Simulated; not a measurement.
C₂H₇AlCl₂

```xyz
12

Al    0.5599   -0.0871    0.3335
Cl   -0.5976    1.4196    1.9072
C     1.1426    0.9825   -1.1714
Cl    1.9483   -1.1521    1.5159
H    -1.1230    0.2723    1.2783
C    -1.2215   -1.0414    0.2215
H     1.5149    0.3463   -1.9802
H     1.9585    1.6499   -0.8817
H     0.3309    1.5943   -1.5733
H    -1.9139   -0.6173   -0.5093
H    -1.7939   -1.4082    1.0800
H    -0.8052   -1.9592   -0.2206
```

A transition-state structure; geometry: PBE0-D4/def2-TZVP.

Computed with an electronic-structure code, RKS PBE0-D4/def2-TZVPP.

### Predict the electron density and electron localisation function between the atoms.

Al1···H5 (1.96 Å): the density falls to about 0.26 e/Å³ on the way; the ELF climbs to about 0.95 towards the hydrogen.
C–H (1.10 Å): the density is about 1.9 e/Å³ at the midpoint; the ELF climbs to about 1 towards the hydrogen; an ordinary covalent bond to hydrogen.
C–Al (2.02 Å): ρ at the midpoint is about 0.62 e/Å³; the ELF peaks at about 0.95 between the atoms (a polar covalent bond).
Cl–H (1.41 Å): ρ at the midpoint is about 1.7 e/Å³; the ELF climbs to about 1 towards the hydrogen (a covalent bond by its length).

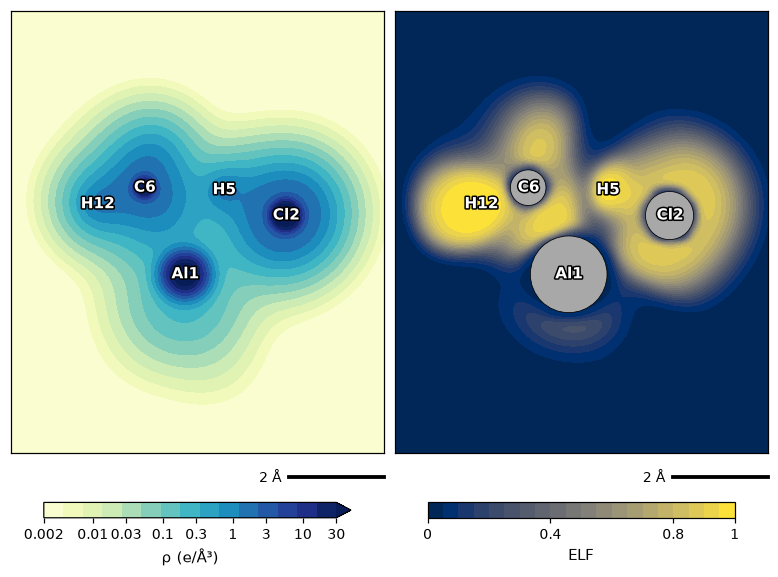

Computed electron density and electron localisation function on the plane of atoms Cl2, Al1 and H5, in this order. Grey discs cover the atomic cores in the ELF map. 

The PBE0-D4/def2-TZVPP run behind this (12 atoms in its input) needed 2.2 s (wall time) on 8 threads of Intel Xeon Platinum 8488C. Launch command: `dft run in.yaml --threads 8 --pin off --events-out ev --progress --plain --max-ram 19148MiB`. The host was shared with other jobs. The program was a development build.
